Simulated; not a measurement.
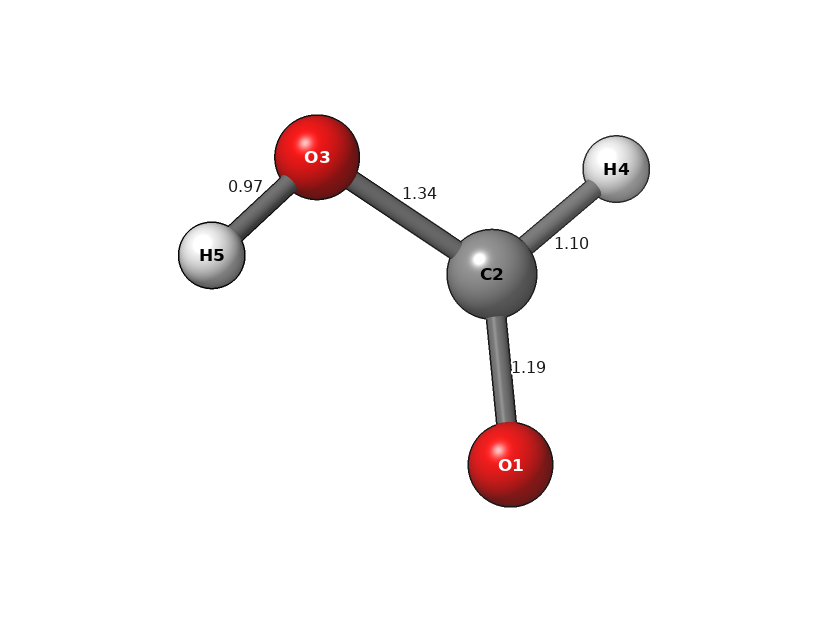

Bond lengths are marked in Å; every bond is drawn as one stick. The geometry was computed by an optimisation with PBE0-D4/def2-TZVP.

Q: Assign a bond order to each marked bond.

A: O1–C2 double; C2–O3 single; C2–H4 single; O3–H5 single.

Q: Write the SMILES.

A: O=CO

Cost: a run of the PBE0-D4/def2-TZVP relaxation behind this (5 atoms in its input) needed 11 s of wall time on 2 threads of AMD EPYC. The host was shared, so the time is rough. The program was a development build.
